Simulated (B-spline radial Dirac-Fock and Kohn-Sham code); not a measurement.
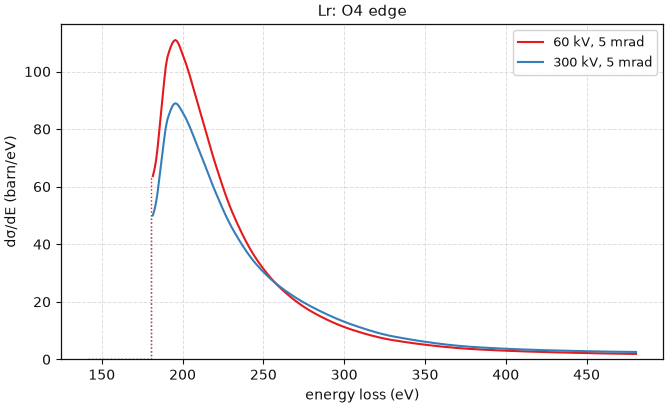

Energy-differential cross section of an inner-shell edge in electron energy loss, for the beam voltage and collection angle in the key. System: neutral Lr, O4 (5d3/2) edge at 180.6 eV (a computed orbital energy). Level of theory: the first Born approximation on oscillator strengths in a Dirac–Hartree–Slater potential with a Latter tail, continuum alone (no white lines or fine structure); calculated with a radial B-spline solver.

Question: What shape has the edge at 60 kV, 5 mrad?

Answer: A delayed maximum about 15 eV above the edge; the outgoing f wave must pass a centrifugal barrier.

Question: What partial cross section goes with a 100 eV window at 60 kV, 5 mrad?

Answer: 5700 barn.
